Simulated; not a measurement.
# FeCo/AlN/CoFe, plane by plane

A film of AlN between FeCo and CoFe, with empty space beyond the electrodes. The atoms were relaxed with PBE.

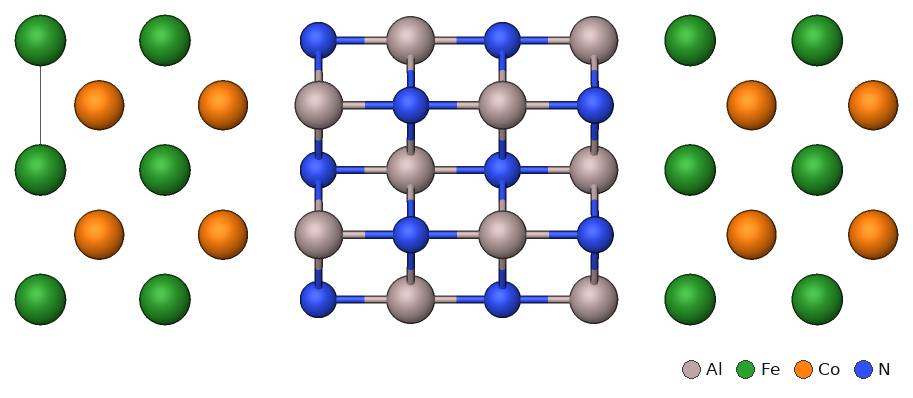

AlN has the rock-salt structure here. Left to right the picture shows four planes of FeCo, four planes that hold Al and N, and four planes of CoFe. From its first to its last plane the AlN film measures 6.13 Å. On both sides the electrode's nearest plane stands 2.13 Å away. To share one net in the plane, the materials are stretched (+) or compressed (−) along the interface: FeCo by +1.3 % and CoFe by +1.3 %.

| plane | atoms | distance to the next (Å) |
| --- | --- | --- |
| 1 | 1 Fe | 1.31 |
| 2 | 1 Co | 1.46 |
| 3 | 1 Fe | 1.29 |
| 4 | 1 Co | 2.13 |
| 5 | 1 N and 1 Al | 2.05 |
| 6 | 1 N and 1 Al | 2.04 |
| 7 | 1 N and 1 Al | 2.04 |
| 8 | 1 N and 1 Al | 2.13 |
| 9 | 1 Fe | 1.37 |
| 10 | 1 Co | 1.46 |
| 11 | 1 Fe | 1.24 |
| 12 | 1 Co |  |

Cost of the run (relaxation of atoms, PBE, spin-polarised, AlFeCoN, 16 atoms, k-mesh 8×8×1, cutoff 420 eV): 4.7 min of wall time on 4 threads of Arm Neoverse V1, shared host.
